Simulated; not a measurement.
# K on Fe(110): change of the work function

How does one ordered layer of K (longbridge site) change the work function of Fe(110), and what dipole does each adsorbate carry?

Program: an electronic-structure code. Level of theory: plane-wave DFT, PBE, built-in PAW, in the first sound run; inputs show where later runs differ. Results are calculated unless marked as measured.

### Step 1. Set-up

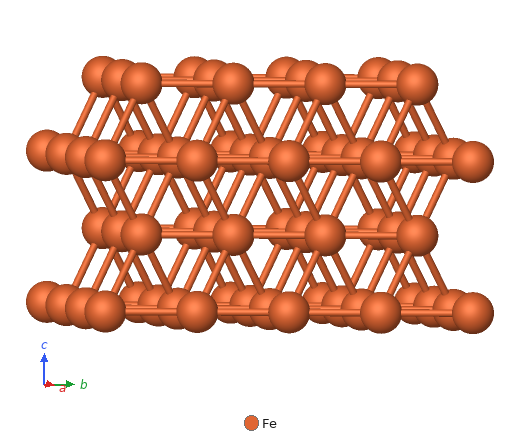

Start, viewed from the side, with the c axis up; iron orange. 3×4×1 cells are drawn. Some periodic images of atoms are drawn too.

The cell holds 4 atoms: 4 Fe. Its edges and angles: a = 2.485 Å, b = 2.485 Å, c = 24.088 Å, α = 90.0°, β = 90.0°, γ = 70.5°. Vacuum lies along c.

### Step 2. The clean slab

The bare slab comes first, as the zero from which every change is counted. The two lowest layers are held at bulk places and the upper ones relax. The dipole correction removes the false field that a one-sided slab makes across the periodic vacuum, so each face gets a flat vacuum level of its own.

Input file input.yaml:

```yaml
crystal:
  lattice:
    - [2.029396462, -1.435, 0.0]
    - [2.029396462, 1.435, 0.0]
    - [0.0, 0.0, 24.088189386]
  atoms:
    - { symbol: Fe, position: [0.0, 0.0, 0.3736270857], spin: 2.5 }
    - { symbol: Fe, position: [0.5, 0.5, 0.4578756952], spin: 2.5 }
    - { symbol: Fe, position: [0.0, 0.0, 0.5421243048], spin: 2.5 }
    - { symbol: Fe, position: [0.5, 0.5, 0.6263729143], spin: 2.5 }
magnetization:
  spin_polarized: true
kpoints:
  mp_grid: { grid: [13, 13, 1] }
hamiltonian:
  xc: pbe
scf:
  occupations: { method: fermi_dirac, width: 0.1 }
  convergence: { dr2_threshold: 1.0e-08 }
efield:
  axis: 3
  dipole_correction: true
  ramp_position: 0.97
  ramp_width: 0.06
relax:
  f_tol: 0.02
  max_steps: 60
  constraints: [{ sites: [0, 1] }]
output:
  write_potential: true
  write_density: true
  volumetric_format: npy
```

Started as:

```sh
$ dft run input.yaml --threads 4 --pin off --max-ram 12288MiB --backend cpu --events-out ev --progress --plain --runs-dir out
```

Numbers of over 12 decimals in the logs are rounded to 6 here.

Log:

```text
Engine: dft, aarch64-unknown-linux-gnu
Pseudopotentials: kind: paw
Pseudopotential: Fe, paw, valence charge 16, recommended cutoff 420 eV (normal), Fe.paw
Functional definition: PBE
  parameter kappa = 0.804
  parameter beta = 0.066725
  exchange = pbe_x(kappa = kappa, mu = beta*pi^2/3)
  correlation = pbe_c(beta = beta)
Crystal: 4 atoms, lattice volume = 140.298 Å³
Basis set: ecut = 420 eV, 2715 PW (Γ), exchange–correlation on 36×36×324 points (8 copies of the dense FFT grid, shifted against one another)
Bands: 45, of which v1, the nominal top of the filled ones, is band 32 counted from 1 (31 counted from 0)
Symmetry: 4 space group operations
k-points: 49 of 169
Non-local potential: Fe, projectors of the file, l = 0: 3, l = 1: 2, l = 2: 3, l = 3: 1
PAW form: soft (Blöchl's): semilocal exchange-correlation on the pseudo side does not see the compensation charge
PAW one-centre angular grid: Fe, 590 points (default); XC on 64 Gauss nodes
Initial density: superposition of atomic densities (neutral atoms: chi_scale 0, normalization atom)
Starting moments: Σ|m| = 10 μB on 4 of 4 sites
Initial wavefunctions: pseudopotential atomic-orbital guess
Functional: x = pbe(κ = 0.804, μ = 0.219515), c = pbe(β = 0.066725)
SCF iter   1: F=—  HF=-17919.410135 eV  |F-HF|=—  |Δ(HF+E_count)|=         —  Δρ=4.19e-2 (↑1.53e-2 ↓4.19e-2)  dr2=8.41e0  dr2_m=4.93e-1  M=9.697 μB ∫|m|=9.801 μB  β_m=1.00  ethr=3.10e-3  p=0.000 e·Å  D=4.69e-13 V/Å  ΔV_dip=-0.00 eV  dr2_dipole=1.79e-11  V_vac-E_F(+/−)=7.54/7.54 eV  ⟨swp⟩=11.3  Hψ=23420  notcnv=0  defer=47
Mixer restart at iter 1: flushing history
efield: sawtooth ramp at fractional position 0.9700 (set: `efield.ramp_position`, or a place that a band, a saddle search or an elastic batch's reference lends), width 0.0600; the density the first Hamiltonian is built on has a dipole p = 0.000 e·Å; the dipole correction subtracts the counter field D = 4.69e-13 V/Å, which shifts the + side's vacuum level by -0.00 eV against the − side's; the planar-averaged density in the ramp window peaks in size at 7.9e-6 e/Å³
preconditioner: auto → LDOS  [metal: Δε(μ)=0.004 eV  Ē_g=6.680 eV  σ=0.100 eV  W_gap=0.01  n_scr=18 (ndim 8)  ℏωp=17.7 eV  f_vac=0.593  D(μ)=5.34/eV (n_scr^D=20)]
spin=Collinear: LDOS preconditioning applied to the charge; magnetization (m = ρ↑ − ρ↓) channel mixes plain (no charge-response kernel on spin).
SCF iter   2: F=—  HF=-17918.191032 eV  |F-HF|=—  |Δ(HF+E_count)|=    1.22e0  Δρ=1.23e-2 (↑1.23e-2 ↓9.12e-3)  dr2=9.47e-1  dr2_m=7.67e-2  M=9.717 μB ∫|m|=10.020 μB  β_m=0.34  ethr=3.10e-3  p=-0.000 e·Å  D=-7.11e-6 V/Å  ΔV_dip=0.00 eV  dr2_dipole=1.46e-5  V_vac-E_F(+/−)=6.44/6.44 eV  ⟨swp⟩=2.8  Hψ=8308  notcnv=0  defer=172
density mixer auto → msr1: a metal under ldos (density of states about μ 2.95 of a free-electron gas's, 18 screened modes)
SCF iter   3: F=—  HF=-17919.178567 eV  |F-HF|=—  |Δ(HF+E_count)|=   9.88e-1  Δρ=5.93e-3 (↑5.93e-3 ↓4.21e-3)  dr2=1.35e-1  dr2_m=1.61e-2  M=9.689 μB ∫|m|=10.055 μB  β_m=0.46  ethr=1.48e-3  p=-0.000 e·Å  D=-6.93e-5 V/Å  ΔV_dip=0.00 eV  dr2_dipole=2.73e-9  V_vac-E_F(+/−)=5.76/5.76 eV  ⟨swp⟩=2.9  Hψ=7252  notcnv=0  defer=173
SCF iter   4: F=—  HF=-17919.984858 eV  |F-HF|=—  |Δ(HF+E_count)|=         —  Δρ=1.00e-2 (↑1.00e-2 ↓5.98e-3)  dr2=3.30e-2  dr2_m=7.83e-2  M=10.043 μB ∫|m|=10.448 μB  β_m=0.46  ethr=2.11e-4  p=-0.000 e·Å  D=-5.53e-5 V/Å  ΔV_dip=0.00 eV  dr2_dipole=5.88e-7  V_vac-E_F(+/−)=5.13/5.13 eV  ⟨swp⟩=3.4  Hψ=9003  notcnv=0  defer=186
SCF iter   5: F=—  HF=-17920.154039 eV  |F-HF|=—  |Δ(HF+E_count)|=   1.69e-1  Δρ=5.16e-3 (↑5.16e-3 ↓3.63e-3)  dr2=8.81e-3  dr2_m=2.32e-2  M=10.069 μB ∫|m|=10.485 μB  β_m=0.73  ethr=5.16e-5  p=-0.000 e·Å  D=-4.52e-5 V/Å  ΔV_dip=0.00 eV  dr2_dipole=4.17e-6  V_vac-E_F(+/−)=4.90/4.90 eV  ⟨swp⟩=2.8  Hψ=9301  notcnv=0  defer=199
SCF iter   6: F=—  HF=-17920.183683 eV  |F-HF|=—  |Δ(HF+E_count)|=   2.96e-2  Δρ=2.28e-3 (↑2.28e-3 ↓8.06e-4)  dr2=8.68e-3  dr2_m=2.49e-3  M=10.156 μB ∫|m|=10.572 μB  β_m=0.72  ethr=1.38e-5  p=0.000 e·Å  D=2.36e-5 V/Å  ΔV_dip=-0.00 eV  dr2_dipole=2.35e-6  V_vac-E_F(+/−)=4.78/4.78 eV  ⟨swp⟩=3.1  Hψ=9570  notcnv=0  defer=198
SCF iter   7: F=—  HF=-17920.180853 eV  |F-HF|=—  |Δ(HF+E_count)|=   2.83e-3  Δρ=1.08e-3 (↑1.08e-3 ↓4.68e-4)  dr2=2.31e-3  dr2_m=1.81e-4  M=10.135 μB ∫|m|=10.556 μB  β_m=0.65  ethr=1.36e-5  p=-0.000 e·Å  D=-1.18e-5 V/Å  ΔV_dip=0.00 eV  dr2_dipole=7.23e-7  V_vac-E_F(+/−)=4.74/4.74 eV  ⟨swp⟩=2.2  Hψ=7599  notcnv=0  defer=196
SCF iter   8: F=—  HF=-17920.181798 eV  |F-HF|=—  |Δ(HF+E_count)|=   9.45e-4  Δρ=3.62e-4 (↑3.62e-4 ↓1.72e-4)  dr2=2.34e-4  dr2_m=3.39e-5  M=10.142 μB ∫|m|=10.563 μB  β_m=0.81  ethr=3.61e-6  p=-0.000 e·Å  D=-2.30e-6 V/Å  ΔV_dip=0.00 eV  dr2_dipole=1.31e-10  V_vac-E_F(+/−)=4.74/4.74 eV  ⟨swp⟩=2.1  Hψ=6302  notcnv=0  defer=193
SCF iter   9: F=—  HF=-17920.182119 eV  |F-HF|=—  |Δ(HF+E_count)|=   3.21e-4  Δρ=1.30e-4 (↑1.30e-4 ↓9.37e-5)  dr2=4.87e-5  dr2_m=4.79e-6  M=10.146 μB ∫|m|=10.566 μB  β_m=0.91  ethr=3.65e-7  p=-0.000 e·Å  D=-8.79e-6 V/Å  ΔV_dip=0.00 eV  dr2_dipole=3.30e-7  V_vac-E_F(+/−)=4.74/4.74 eV  ⟨swp⟩=3.3  Hψ=9174  notcnv=0  defer=193
SCF iter  10: F=—  HF=-17920.182137 eV  |F-HF|=—  |Δ(HF+E_count)|=   1.82e-5  Δρ=9.63e-5 (↑9.63e-5 ↓4.02e-5)  dr2=1.67e-5  dr2_m=3.98e-6  M=10.149 μB ∫|m|=10.568 μB  β_m=0.81  ethr=7.60e-8  p=0.000 e·Å  D=1.25e-5 V/Å  ΔV_dip=-0.00 eV  dr2_dipole=7.90e-7  V_vac-E_F(+/−)=4.75/4.75 eV  ⟨swp⟩=2.3  Hψ=7416  notcnv=0  defer=193
SCF iter  11: F=—  HF=-17920.182134 eV  |F-HF|=—  |Δ(HF+E_count)|=   3.41e-6  Δρ=3.77e-5 (↑3.77e-5 ↓2.20e-5)  dr2=3.74e-6  dr2_m=1.73e-7  M=10.149 μB ∫|m|=10.568 μB  β_m=0.68  ethr=2.60e-8  p=-0.000 e·Å  D=-9.70e-6 V/Å  ΔV_dip=0.00 eV  dr2_dipole=1.57e-7  V_vac-E_F(+/−)=4.75/4.75 eV  ⟨swp⟩=2.6  Hψ=7431  notcnv=0  defer=193
SCF iter  12: F=—  HF=-17920.182133 eV  |F-HF|=—  |Δ(HF+E_count)|=   8.14e-7  Δρ=1.17e-5 (↑1.17e-5 ↓6.79e-6)  dr2=4.84e-7  dr2_m=2.34e-8  M=10.149 μB ∫|m|=10.569 μB  β_m=0.61  ethr=5.84e-9  p=0.000 e·Å  D=2.39e-6 V/Å  ΔV_dip=-0.00 eV  dr2_dipole=4.18e-9  V_vac-E_F(+/−)=4.75/4.75 eV  ⟨swp⟩=2.3  Hψ=6613  notcnv=0  defer=193
SCF iter  13: F=—  HF=-17920.182133 eV  |F-HF|=—  |Δ(HF+E_count)|=   2.36e-8  Δρ=5.36e-6 (↑5.36e-6 ↓2.42e-6)  dr2=1.04e-7  dr2_m=9.49e-9  M=10.149 μB ∫|m|=10.569 μB  β_m=0.63  ethr=7.56e-10  p=-0.000 e·Å  D=-7.16e-7 V/Å  ΔV_dip=0.00 eV  dr2_dipole=9.85e-9  V_vac-E_F(+/−)=4.75/4.75 eV  ⟨swp⟩=3.0  Hψ=8157  notcnv=0  defer=193
[...]
SCF iter   3: F=—  HF=-17920.191302 eV  |F-HF|=—  |Δ(HF+E_count)|=   4.81e-4  Δρ=9.40e-4 (↑9.40e-4 ↓3.75e-4)  dr2=2.74e-3  dr2_m=4.47e-4  M=10.032 μB ∫|m|=10.439 μB  β_m=0.60  ethr=1.72e-5  p=0.002 e·Å  D=2.28e-3 V/Å  ΔV_dip=-0.05 eV  dr2_dipole=8.22e-4  V_vac-E_F(+/−)=4.69/4.74 eV  ⟨swp⟩=2.0  Hψ=5099  notcnv=0  defer=205
SCF iter   4: F=—  HF=-17920.192030 eV  |F-HF|=—  |Δ(HF+E_count)|=   7.27e-4  Δρ=5.95e-4 (↑5.95e-4 ↓3.54e-4)  dr2=1.53e-3  dr2_m=2.06e-4  M=10.027 μB ∫|m|=10.433 μB  β_m=0.52  ethr=4.27e-6  p=0.002 e·Å  D=2.08e-3 V/Å  ΔV_dip=-0.05 eV  dr2_dipole=5.65e-4  V_vac-E_F(+/−)=4.70/4.75 eV  ⟨swp⟩=2.0  Hψ=6201  notcnv=0  defer=203
SCF iter   5: F=—  HF=-17920.191922 eV  |F-HF|=—  |Δ(HF+E_count)|=   1.08e-4  Δρ=1.92e-4 (↑1.18e-4 ↓1.92e-4)  dr2=3.50e-4  dr2_m=2.37e-5  M=10.026 μB ∫|m|=10.431 μB  β_m=0.61  ethr=2.39e-6  p=0.001 e·Å  D=1.65e-3 V/Å  ΔV_dip=-0.04 eV  dr2_dipole=1.57e-4  V_vac-E_F(+/−)=4.71/4.75 eV  ⟨swp⟩=2.2  Hψ=5799  notcnv=0  defer=203
SCF iter   6: F=—  HF=-17920.191924 eV  |F-HF|=—  |Δ(HF+E_count)|=   1.98e-6  Δρ=1.37e-4 (↑1.37e-4 ↓7.50e-5)  dr2=7.44e-5  dr2_m=7.70e-6  M=10.027 μB ∫|m|=10.432 μB  β_m=0.58  ethr=5.47e-7  p=0.001 e·Å  D=1.36e-3 V/Å  ΔV_dip=-0.03 eV  dr2_dipole=2.63e-5  V_vac-E_F(+/−)=4.72/4.75 eV  ⟨swp⟩=1.7  Hψ=5233  notcnv=0  defer=203
SCF iter   7: F=—  HF=-17920.191917 eV  |F-HF|=—  |Δ(HF+E_count)|=   7.11e-6  Δρ=4.20e-5 (↑4.20e-5 ↓2.06e-5)  dr2=2.69e-6  dr2_m=7.91e-7  M=10.026 μB ∫|m|=10.431 μB  β_m=0.53  ethr=1.16e-7  p=0.001 e·Å  D=1.08e-3 V/Å  ΔV_dip=-0.03 eV  dr2_dipole=9.98e-8  V_vac-E_F(+/−)=4.72/4.75 eV  ⟨swp⟩=2.0  Hψ=5868  notcnv=0  defer=203
SCF iter   8: F=—  HF=-17920.191916 eV  |F-HF|=—  |Δ(HF+E_count)|=   1.46e-7  Δρ=1.66e-5 (↑1.66e-5 ↓1.09e-5)  dr2=6.42e-7  dr2_m=1.56e-7  M=10.026 μB ∫|m|=10.431 μB  β_m=0.55  ethr=4.21e-9  p=0.001 e·Å  D=9.89e-4 V/Å  ΔV_dip=-0.02 eV  dr2_dipole=1.84e-7  V_vac-E_F(+/−)=4.73/4.75 eV  ⟨swp⟩=3.2  Hψ=8208  notcnv=0  defer=203
SCF iter   9: F=—  HF=-17920.191917 eV  |F-HF|=—  |Δ(HF+E_count)|=   3.21e-7  Δρ=7.19e-6 (↑7.05e-6 ↓7.19e-6)  dr2=8.39e-7  dr2_m=4.36e-8  M=10.026 μB ∫|m|=10.431 μB  β_m=0.53  ethr=1.00e-9  p=0.001 e·Å  D=9.46e-4 V/Å  ΔV_dip=-0.02 eV  dr2_dipole=4.39e-7  V_vac-E_F(+/−)=4.73/4.75 eV  ⟨swp⟩=2.1  Hψ=6377  notcnv=0  defer=203
SCF iter  10: F=—  HF=-17920.191917 eV  |F-HF|=—  |Δ(HF+E_count)|=   1.62e-8  Δρ=4.22e-6 (↑4.22e-6 ↓2.15e-6)  dr2=3.29e-8  dr2_m=1.02e-8  M=10.026 μB ∫|m|=10.431 μB  β_m=0.51  ethr=1.00e-9  p=0.001 e·Å  D=8.73e-4 V/Å  ΔV_dip=-0.02 eV  dr2_dipole=3.26e-9  V_vac-E_F(+/−)=4.73/4.75 eV  ⟨swp⟩=1.9  Hψ=5345  notcnv=0  defer=203
SCF iter  11: F=—  HF=-17920.191917 eV  |F-HF|=—  |Δ(HF+E_count)|=   2.14e-8  Δρ=1.89e-6 (↑1.89e-6 ↓1.01e-6)  dr2=8.96e-9  dr2_m=1.06e-9  M=10.026 μB ∫|m|=10.431 μB  β_m=0.55  ethr=5.14e-11  p=0.001 e·Å  D=8.66e-4 V/Å  ΔV_dip=-0.02 eV  dr2_dipole=1.32e-10  V_vac-E_F(+/−)=4.73/4.75 eV  ⟨swp⟩=2.4  Hψ=6978  notcnv=0  defer=203
SCF iter  12: F=—  HF=-17920.191917 eV  |F-HF|=—  |Δ(HF+E_count)|=   9.64e-9  Δρ=8.64e-7 (↑5.55e-7 ↓8.64e-7)  dr2=1.36e-8  dr2_m=3.66e-10  M=10.026 μB ∫|m|=10.431 μB  β_m=0.50  ethr=1.40e-11  p=0.001 e·Å  D=8.60e-4 V/Å  ΔV_dip=-0.02 eV  dr2_dipole=2.09e-9  V_vac-E_F(+/−)=4.73/4.75 eV  ⟨swp⟩=2.3  Hψ=6674  notcnv=0  defer=203
SCF iter  13: F=-17920.191917 eV  HF=-17920.191917 eV  |F-HF|=2.66e-10  |Δ(HF+E_count)|=   1.55e-9  Δρ=4.03e-7 (↑2.82e-7 ↓4.03e-7)  dr2=1.88e-9  dr2_m=1.43e-11  M=10.026 μB ∫|m|=10.431 μB  ethr=1.40e-11  p=0.001 e·Å  D=8.61e-4 V/Å  ΔV_dip=-0.02 eV  dr2_dipole=3.40e-10  V_vac-E_F(+/−)=4.73/4.75 eV  ⟨swp⟩=7.3  Hψ=24176  notcnv=0
SCF 3 converged in 13 iterations: F = -17920.191917 eV  dr2 = 1.88e-9
relax step   3: F+E_penalty+E_count = -17920.19191681 eV  Δ(F+E_penalty+E_count) = -3.108e-3 eV  max|allowed force component| = 6.433e-3 eV/Å  Δτ_max = 0.0483 Å  (13 SCF iters, accepted)
NSCF: frozen V_eff on 49 k-points
the band table was solved once a step of the walk had ended and its energy, with any forces and stress, was formed, with the checks that follow a solve (25260 applications of the Hamiltonian). They found nothing against the state; the energy, forces and stress were not computed again (output.eigenvalues in the input reference)
solved again in the potential of the output density, not every published eigenvalue holds within its bar: in spin ↑, 24 eigenvalues moved, the lowest at band 43; the one that moved furthest (k=0, band 43), published at 8.310 eV, moved by -0.0035 eV, against a bar of 0.0032 eV; in spin ↓, 8 eigenvalues moved, the lowest at band 43; the one that moved furthest (k=0, band 43), published at 8.386 eV, moved by -0.0034 eV, [...]
WARN: The output density's exchange-correlation potential varies sharply where the density is thin. Do not read a vacuum level from v_tot or v_xc, or from such a field of the output density. On a cell that repeats whose density bears no net charge and no dipole along the vacuum's axis use v_es (v_loc + v_h of the components); under efield.dipole_correction with no amplitude use v_es + v_field, which holds any externa [...]
SCF converged after 13 iterations
Magnetization: 10.0258 μB (37.0129 up, 26.9871 down)
Absolute magnetization: 10.4312 μB (∫|ρ↑−ρ↓|, with the PAW one-centre terms)
Spin contamination: 0.1821 ħ² per cell (⟨S²⟩ above its minimum at these occupations)
Per-site moments (μB) at R_I (Å): [(2.656263, 1.025266), (2.397117, 1.017347), (2.356009, 1.004322), (2.609383, 1.004322)]
Free energy (F): -17920.191917 eV
Harris-Foulkes:  -17920.191917 eV  (|F-HF|=2.66e-10)
Internal energy: -17920.034691 eV  (E = F + TS)
E sigma→0 (E₀):  -17920.113304 eV
Entropy (-TS):   -0.157226 eV (-39.307 meV/atom)
Fermi energy:    2.942565 eV
Dipole field:    D = 0.000891 V/Å  (p = 0.000690 e·Å, saw-weighted, corrected)
Work function:   Φ+ = 4.7283 eV   Φ− = 4.7497 eV
Levels:          The Fermi level and band energies are counted from a zero that moves with the ramp; work functions are not
--- Per-component energies (eV) ---
  E_band       = -1837.014340
  E_kinetic    = 1395.230891
  E_local      = -124892.722855  (includes V_loc(G=0)·N_el)
  E_nonlocal   = 884.100557
  E_hartree    = 61291.650403
  E_xc         = -466.871251
  E_vxc        = -600.802693  (∫ρ·V_xc dr)
  E_paw        = -5471.653992  (= ΣΔE_a)
  E_vpaw       = -1206.124682  (= ΣTr[D̂ρ^β])
  E_aug_tail   = 0.003193  (compensation charges beyond the density's cutoff)
  E_efield     = 0.000000  (sawtooth field / dipole correction)
  E_vefield    = 0.001563  (∫n·V_field dr)
  E_ewald      = 49340.228364
  E_smearing   = -0.157226  (= −TS)
  E_closure    = -0.000000  (closes the sum)
  Σ components = -17920.191917   (vs F -17920.191917, Δ=0.00e0)
--- Forces (eV/Å), atoms counted from 1 ---
  atom   1  Fe     0.00000000     0.00000000     0.28828867
  atom   2  Fe     0.00000000     0.00000000    -0.28574593
  atom   3  Fe     0.00000000     0.00000000    -0.00643282
  atom   4  Fe     0.00000000     0.00000000     0.00387522
  max |Σ_I F_I| component: 1.49e-5 eV/Å
--- Band table (eV; the first three rows and the last of 98) ---
  k-point 0 ↑: bands = [... 28 lower, 1.3424, 1.6099, 1.7209, 1.7499, 1.7612, 1.7872, 1.7959, 1.8799, ... 9 higher]
  k-point 1 ↑: bands = [... 28 lower, 1.4070, 1.4596, 1.5882, 1.6545, 1.7538, 1.7627, 1.8002, 1.8653, ... 9 higher]
  k-point 2 ↑: bands = [... 28 lower, 1.1763, 1.3151, 1.5541, 1.5662, 1.7406, 1.7634, 1.7988, 1.8398, ... 9 higher]
  k-point 48 ↓: bands = [... 28 lower, 4.2650, 4.3730, 4.4758, 5.0084, 5.0848, 5.2405, 5.3605, 5.4232, ... 9 higher]
--- Relaxed structure (3 steps of the walk, 3 accepted, 0 SCFs on fresh bases) ---
  F+E_penalty+E_count = -17920.19191681 eV   max|allowed force component| = 6.433e-3 eV/Å
  atoms:
    - { symbol: Fe, position: [0.0, 0.0, 0.373627] }
    - { symbol: Fe, position: [0.5, 0.5, 0.457876] }
    - { symbol: Fe, position: [0.0, 0.0, 0.541146] }
    - { symbol: Fe, position: [0.5, 0.5, 0.622800] }
```

It took 67 s on 4 threads of Arm Neoverse V2, shared host; peak memory 0.84 GiB.

Step by step:

```csv
step,energy less that of the first step (eV),largest force component (eV/Å)
1,0.0000,0.2690
2,-0.0067,0.1550
3,-0.0098,0.0064
```

Forces are held to the 4 operations that the run works with; a distortion that breaks them can't arise in this run.

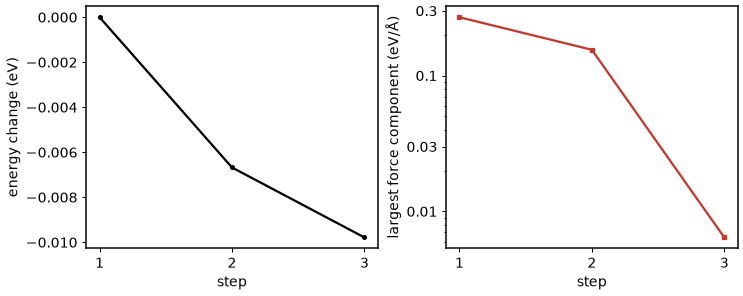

Energy and largest force along the relaxation.

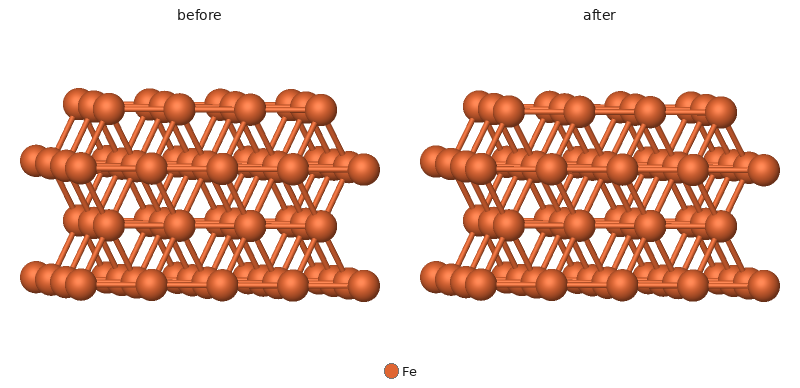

The structure before and after the relaxation, drawn at the same scale.

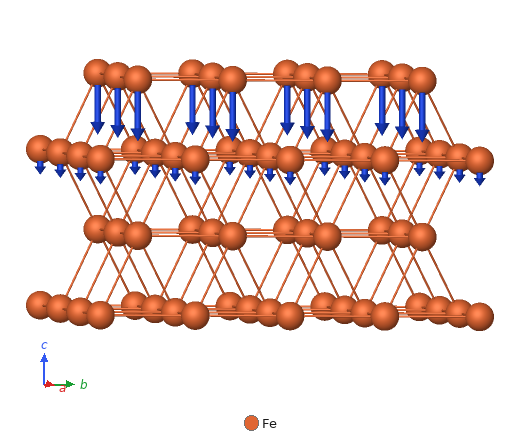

Displacements in the relaxation, exaggerated; the longest in the cell stands for 0.09 Å. 3×4×1 cells are drawn. Some periodic images of atoms are drawn too.

The atoms that moved most (Å):

```csv
atom,dx,dy,dz,length
Fe4,0.000,0.000,-0.086,0.086
Fe3,0.000,0.000,-0.024,0.024
```

Final coordinates:

```cif
data_structure
_symmetry_space_group_name_H-M 'P 1'
_symmetry_Int_Tables_number 1
_cell_length_a 2.4855
_cell_length_b 2.4855
_cell_length_c 24.0882
_cell_angle_alpha 90.000
_cell_angle_beta 90.000
_cell_angle_gamma 70.529
_cell_volume 140.30
loop_
_atom_site_label
_atom_site_type_symbol
_atom_site_fract_x
_atom_site_fract_y
_atom_site_fract_z
_atom_site_occupancy
Fe1 Fe 0.00000 0.00000 0.37363 1
Fe2 Fe 0.50000 0.50000 0.45788 1
Fe3 Fe 0.00000 0.00000 0.54115 1
Fe4 Fe 0.50000 0.50000 0.62280 1
```

Numbers from this step:

```
energy at zero smearing        : -17920.1133 eV
total moment                   : 10.03 μB
site moments                   : 2.656, 2.397, 2.356, 2.609 μB
work function, upper face      : 4.728 eV
work function, lower face      : 4.750 eV
dipole along the normal        : 6.90e-4 e·Å
step between the vacuum levels : -0.02144 eV
```

Running mean over 2.029 Å of the planar mean; the ramp of the sawtooth is left out. Table of electron's electrostatic potential energy less the Fermi level by z:

```csv
z (Å),electron's electrostatic potential energy less the Fermi level (eV)
4,4.75
6,4.68
8,-3.19
10,-9.48
12,-9.68
14,-10.1
16,-3.21
18,4.66
20,4.73
```

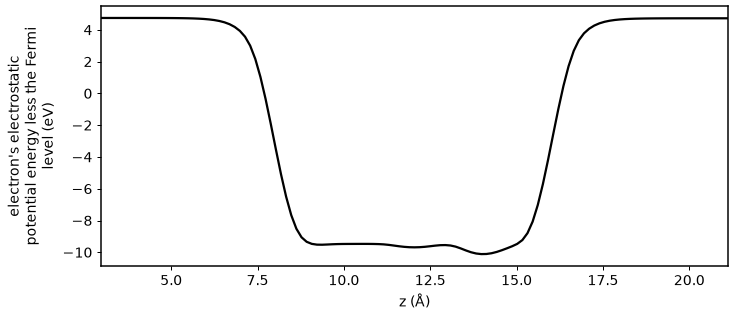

Electron's electrostatic potential energy less the Fermi level against z.

[end of part 1 of 4]

[Logs are printed without paths, hosts, clocks, repeated set-up lines and the standing remarks that a program may print on its own settings, such as how far it seeks lower states.]

[Hosts, paths, dates, database ids (printed as entryN), source tags and the programs' standing remarks are cut or masked in the printed files.]

[Maps of the electrostatic potential energy from the program leave out the sawtooth potential of an applied field or a dipole correction, so their vacuum need not be flat; planar profiles and work functions include it.]
